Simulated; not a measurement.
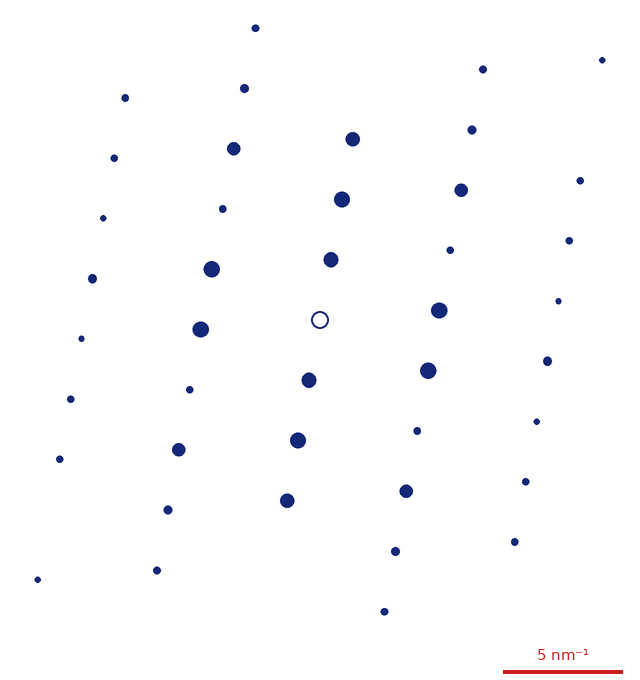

Computed electron diffraction pattern, 200 kV, single scattering only, B = 0.5 Å².

It belongs to Ga, space group Cmce (No. 64), a = 4.570 Å, b = 7.744 Å, c = 4.587 Å. Structure: the end point of a relaxation with the program, DFT PBE, scalar-relativistic, plane waves, PAW.

> Which low-index zone axis gives this pattern?

The spots form a centred rectangular net whose two shortest vectors correspond to d = 3.87 Å and 1.98 Å, 75.2° apart. They index as 0 2 0 and 1 1 -2, so the zone axis is ±[201] (or an equivalent direction of <201>). The zone [111] gives nearly the same net, so geometry alone does not settle it; this pattern was computed for [201].

> Which reflections of this zone are missing, and why?

The lattice centring (C) removes all reflections that break h + k = 2n; reflections such as 0 8 0 are allowed by the space group alone, but for these atoms absent or too weak to see.

> List the strongest reflections.

Strongest reflections with d > 0.80 Å, one of each family (|F|² from tabulated Gaussian fits of the electron scattering factors, times a small damping for the curvature of the Ewald sphere):

```json
{"hkl": "1 1 -2", "d (Å)": "1.982", "I (strongest = 100)": "100"}
{"hkl": "0 4 0", "d (Å)": "1.936", "I (strongest = 100)": "94"}
{"hkl": "0 2 0", "d (Å)": "3.872", "I (strongest = 100)": "82"}
{"hkl": "0 6 0", "d (Å)": "1.291", "I (strongest = 100)": "67"}
{"hkl": "1 5 -2", "d (Å)": "1.236", "I (strongest = 100)": "50"}
{"hkl": "2 0 -4", "d (Å)": "1.025", "I (strongest = 100)": "10"}
```

Run time: a run of the PBE cell relaxation behind this (4 atoms in its input) took 2 min of wall time on 2 threads (processor not recorded). The program was a development build.
